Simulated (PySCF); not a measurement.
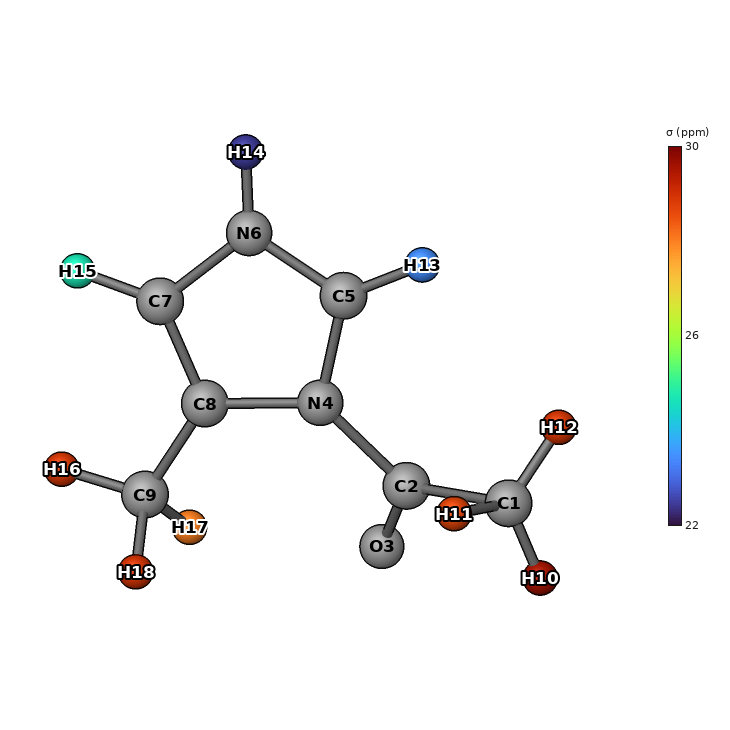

Atoms are coloured by their isotropic NMR shieldings (H only, the others grey). Charge +1, singlet. Geometry: a frame of a GFN2-xTB molecular-dynamics simulation, not a minimum. Method: GIAO PBE0/pcSseg-1 NMR shielding, non-relativistic, gas phase (PySCF 2.14.0).

Question: Which H atom is the most shielded (lowest chemical shift)?

Answer: H10 (29.50 ppm).

Question: Which H atom is the least shielded (highest chemical shift)?

Answer: H14 (22.47 ppm).

Question: How wide is the range of H shifts?

Answer: 7.03 ppm.

Give the isotropic NMR shieldings of the H atoms atom by atom.

| atom | σ (ppm) |
| --- | --- |
| H10 | 29.50 |
| H11 | 28.63 |
| H12 | 28.82 |
| H13 | 23.47 |
| H14 | 22.47 |
| H15 | 24.70 |
| H16 | 28.83 |
| H17 | 28.00 |
| H18 | 28.89 |

The PBE0/pcSseg-1 NMR shielding run behind this (18 atoms in its input) took 96 s of wall time on one thread (processor not recorded).
